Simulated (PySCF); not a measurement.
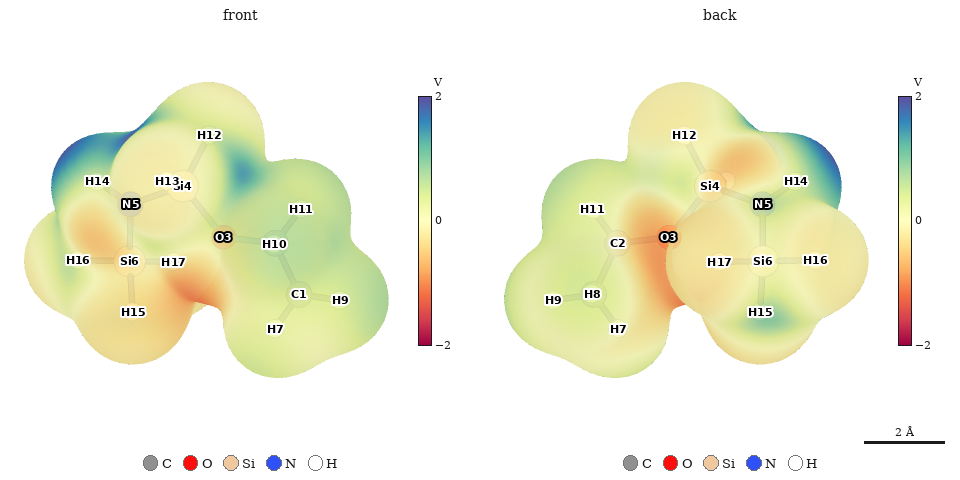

*C$_{2}$H$_{11}$NOSi$_{2}$ (SMILES CCO[SiH2]N[SiH3]). The electrostatic potential painted on the density surface at 0.002 e/bohr³, seen from the front and from behind; the colour scale runs from red (negative) to blue (positive).*

Geometry: PBE0-D3(BJ)/def2-SVP.

Theory: PBE0/pcSseg-1, SCF density, gas phase, non-relativistic (PySCF).

```json
{"atom": "C", "x (Å)": "-2.2135", "y (Å)": "0.1479", "z (Å)": "-1.1637"}
{"atom": "C", "x (Å)": "-1.7194", "y (Å)": "-0.3986", "z (Å)": "0.1546"}
{"atom": "O", "x (Å)": "-0.3423", "y (Å)": "-0.1456", "z (Å)": "0.2777"}
{"atom": "Si", "x (Å)": "0.6635", "y (Å)": "-0.6138", "z (Å)": "1.5161"}
{"atom": "N", "x (Å)": "2.1868", "y (Å)": "-0.0693", "z (Å)": "0.9223"}
{"atom": "Si", "x (Å)": "2.4272", "y (Å)": "0.6787", "z (Å)": "-0.6411"}
{"atom": "H", "x (Å)": "-2.0352", "y (Å)": "1.2320", "z (Å)": "-1.2198"}
{"atom": "H", "x (Å)": "-1.6808", "y (Å)": "-0.3290", "z (Å)": "-2.0001"}
{"atom": "H", "x (Å)": "-3.2916", "y (Å)": "-0.0368", "z (Å)": "-1.2832"}
{"atom": "H", "x (Å)": "-2.2711", "y (Å)": "0.0724", "z (Å)": "0.9910"}
{"atom": "H", "x (Å)": "-1.9170", "y (Å)": "-1.4867", "z (Å)": "0.2130"}
{"atom": "H", "x (Å)": "0.5871", "y (Å)": "-2.0971", "z (Å)": "1.7175"}
{"atom": "H", "x (Å)": "0.2752", "y (Å)": "0.0332", "z (Å)": "2.8104"}
{"atom": "H", "x (Å)": "3.0135", "y (Å)": "-0.1663", "z (Å)": "1.5019"}
{"atom": "H", "x (Å)": "1.6954", "y (Å)": "1.9718", "z (Å)": "-0.7933"}
{"atom": "H", "x (Å)": "3.8946", "y (Å)": "0.9557", "z (Å)": "-0.7365"}
{"atom": "H", "x (Å)": "2.0416", "y (Å)": "-0.2131", "z (Å)": "-1.7756"}
```

> Where is the surface potential most negative and most positive?

The most negative region (about −1.0 V) lies over O3, the most positive (about +1.8 V) over Si4 and H14. O3 is a likely acceptor of a hydrogen bond.

> What dipole moment does the calculation give?

Its dipole moment is 1.21 D.

Time and hardware: the PBE0/pcSseg-1 NMR shielding run behind this (17 atoms in its input) took 55 s of wall time on one thread of Arm Neoverse N1, with a peak memory of 0.81 GiB. The host was shared, so the time is rough.
